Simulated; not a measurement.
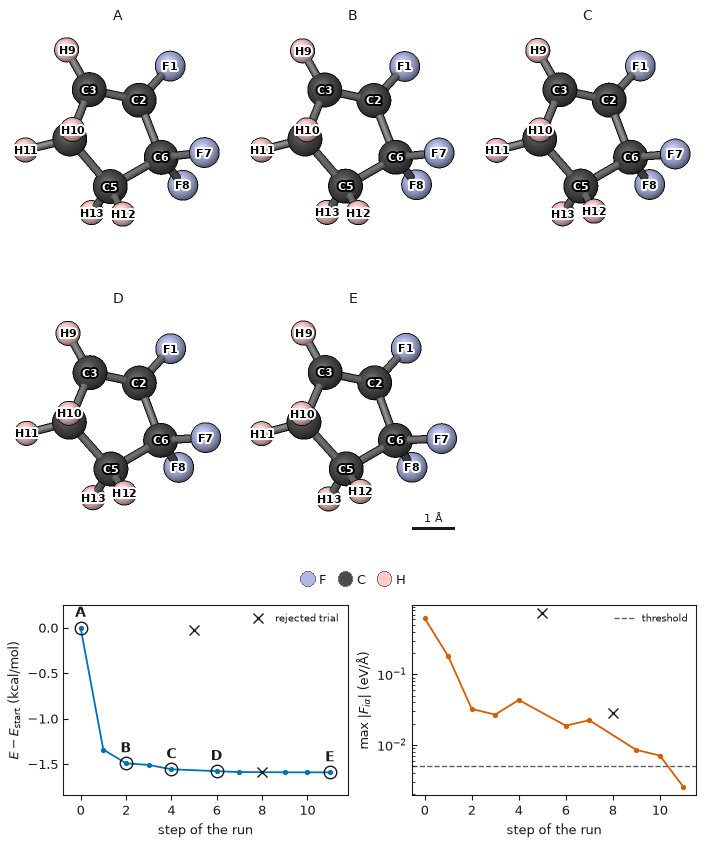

Frames of a relaxation of C$_{5}$H$_{5}$F$_{3}$, marked on the history of the run. Style: ball-and-stick. Shown at a tilt.

The start comes from PBE-D4/def2-SVP.

The calculation used RKS PBE0-D4/def2-TZVP.

The input:
```yaml
crystal:
  periodic: [false, false, false]
  atoms:
    - {symbol: F, position_ang: [-1.543237, -0.630349, 2.057963]}
    - {symbol: C, position_ang: [-0.759696, -0.435181, 0.998440]}
    - {symbol: C, position_ang: [-0.238071, -1.363872, 0.177079]}
    - {symbol: C, position_ang: [0.643590, -0.716207, -0.861349]}
    - {symbol: C, position_ang: [0.337945, 0.795721, -0.724895]}
    - {symbol: C, position_ang: [-0.292226, 0.961957, 0.660307]}
    - {symbol: F, position_ang: [0.624557, 1.396383, 1.596510]}
    - {symbol: F, position_ang: [-1.312641, 1.876665, 0.677970]}
    - {symbol: H, position_ang: [-0.396681, -2.446808, 0.273497]}
    - {symbol: H, position_ang: [1.713799, -0.935386, -0.650266]}
    - {symbol: H, position_ang: [0.446449, -1.094130, -1.886164]}
    - {symbol: H, position_ang: [1.220249, 1.453547, -0.836414]}
    - {symbol: H, position_ang: [-0.423538, 1.102960, -1.467978]}
basis:
  gaussian: {orbitals: def2-TZVP}
hamiltonian: {xc: pbe0, dispersion: d4}
relax: {f_tol: 0.005, max_steps: 150}
```

Command:
```bash
dft run in.yaml --threads 4 --pin off --events-out ev --progress --plain --max-ram 11315MiB
```

Question: What happens along the run?

Answer: H12 moves most after the best rigid fit: 0.18 Å. Largest moves by element: H 0.18 Å, F 0.16 Å, C 0.05 Å. Near-neighbour distances that change, for instance: C2–C3 1.345 → 1.322 Å, C4–H10 1.113 → 1.094 Å, C3–H9 1.099 → 1.082 Å, C2–C6 1.512 → 1.495 Å. Over 9 accepted moves (11 points after the start) the energy falls by 1.59 kcal/mol. Largest force component: 0.62 eV/Å at the start, 0.0026 eV/Å at the end. The line search rejected the trial steps at points 5, 8 of the run, counted from 0. The run took 76 s on 4 threads of Arm Neoverse V2, on a shared host. From step 0 to 2: H11 moves most (0.04 Å), energy −1.49 kcal/mol. From step 2 to 4: H13 moves most (0.06 Å), energy −0.07 kcal/mol. From step 4 to 6: H12 moves most (0.04 Å), energy −0.02 kcal/mol. From step 6 to 11: H atoms move most (0.06 Å), energy −0.01 kcal/mol.

```tsv
step	E − E(0), kcal/mol	largest force component, eV/Å	note
0	0.00	0.6176	
1	-1.34	0.1798	
2	-1.49	0.0323	
3	-1.51	0.0269	
4	-1.56	0.0433	
5	-0.02	0.7266	rejected
6	-1.58	0.0187	
7	-1.59	0.0224	
8	-1.59	0.0286	rejected
9	-1.59	0.0085	
10	-1.59	0.0071	
11	-1.59	0.0026
```
